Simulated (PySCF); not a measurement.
Run report: Fr²⁺, atomic calculation

- system: Fr²⁺, configuration 1s2 2s2 2p6 3s2 3p6 3d10 4s2 4p6 4d10 4f14 5s2 5p6 5d10 6s2 6p5, multiplicity 2.
- method: unrestricted r2SCAN, jorge-DZP-DKH, spin-free X2C-1e, Gaussian nucleus (PySCF)

### The input
```python
from pyscf import gto, scf, dft, mp, cc
import basis_set_exchange as bse
mol = gto.M(atom="Fr 0 0 0", charge=2, spin=1, symmetry="D2h",
            basis=gto.basis.parse(bse.get_basis("jorge-DZP-DKH", elements=["Fr"], fmt="nwchem", header=False)),
            nucmod="G")
mf = dft.UKS(mol, xc="R2SCAN").sfx2c1e()
mf.irrep_nelec = {'Ag': (12, 12), 'B1g': (3, 3), 'B2g': (3, 3), 'B3g': (3, 3), 'Au': (1, 1), 'B1u': (7, 7), 'B2u': (7, 7), 'B3u': (7, 6)}
mf.kernel()
```

The script is an equivalent of what the driver set up; the driver started from orbitals of its own, so the log can be shorter than this script's would be, and it computed the properties (radii, ⟨L²⟩, response) afterwards. It held the occupations shell by shell, which the script's counts by irreducible representation don't always enforce.

Hardware: 1 thread of Arm Neoverse V2, 23 GiB of memory available, shared host.

Launched within a batch (the task file carries these settings):
```bash
OMP_NUM_THREADS=1 python <driver script> TASK.json OUT
```

### The program's output (extracts)
```
damping factor = 0
level_shift factor = 0
DIIS = <class 'pyscf.scf.diis.CDIIS'>
diis_start_cycle = 1
diis_space = 10
diis_damp = 0
SCF conv_tol = 1e-09
SCF conv_tol_grad = None
number electrons alpha = 43  beta = 42
XC functionals = R2SCAN
    J. W. Furness, A. D. Kaplan, J. Ning, J. P. Perdew, and J. Sun.,  J. Phys. Chem. Lett. 11, 8208-8215 (2020)
    J. W. Furness, A. D. Kaplan, J. Ning, J. P. Perdew, and J. Sun.,  J. Phys. Chem. Lett. 11, 9248-9248 (2020)
    J. W. Furness, A. D. Kaplan, J. Ning, J. P. Perdew, and J. Sun.,  J. Phys. Chem. Lett. 11, 8208-8215 (2020)
    J. W. Furness, A. D. Kaplan, J. Ning, J. P. Perdew, and J. Sun.,  J. Phys. Chem. Lett. 11, 9248-9248 (2020)
cycle= 1 E= -24243.1184907403  delta_E= -0.00464  |g|= 0.0227  |ddm|= 0.449
cycle= 2 E= -24243.1185780224  delta_E= -8.73e-05  |g|= 0.006  |ddm|= 0.0675
cycle= 3 E= -24243.1185896622  delta_E= -1.16e-05  |g|= 0.000585  |ddm|= 0.0197
cycle= 4 E= -24243.1185897723  delta_E= -1.1e-07  |g|= 4.99e-06  |ddm|= 0.00169
cycle= 5 E= -24243.1185897723  delta_E= -2.18e-11  |g|= 5.79e-07  |ddm|= 3.65e-05
converged SCF energy = -24243.1185897723  <S^2> = 0.75072321  2S+1 = 2.0007231
```

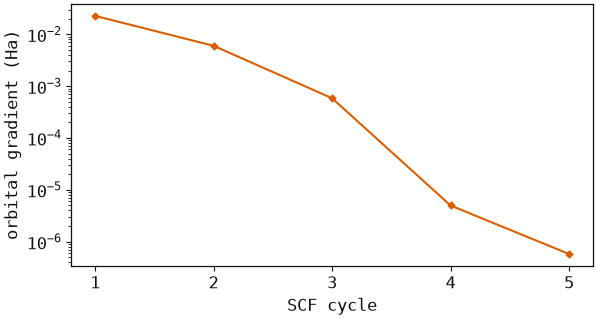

Convergence: orbital gradient against the SCF cycle. The residual falls at every step. It goes from 0.023 to 5.8×10⁻⁷ in 5 steps.

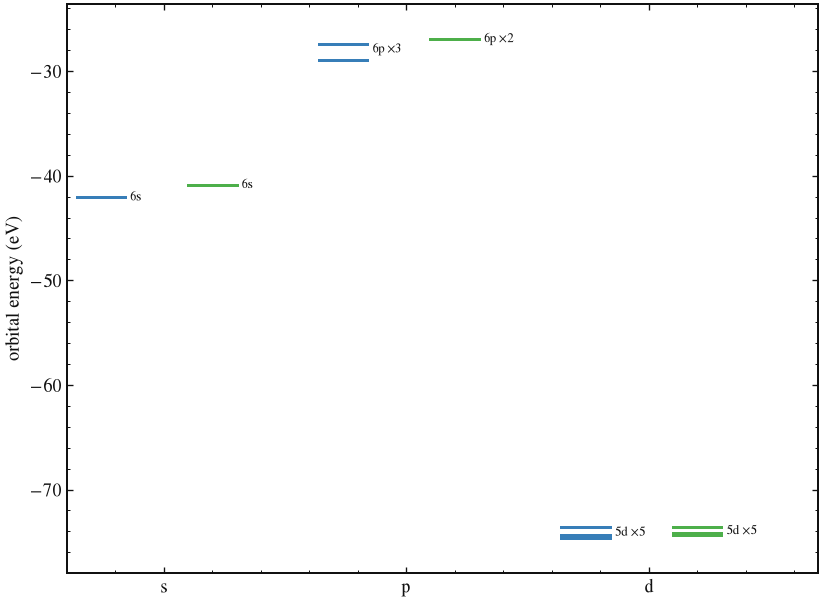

Orbital energies of the mean field, from the top down to −74.6 eV, by angular momentum, α spin at the left of each column and β at the right; ×n counts the orbitals under one label. The highest filled orbital is 6p β at −26.9 eV, the lowest empty one p β at −26.5 eV.

### Key numbers

- outcome: converged
- total energy: −24243.1186 hartree
- ⟨S²⟩: 0.751
- ⟨L²⟩: 2.00
- SCF iterations: 5
- wall time: 4 s
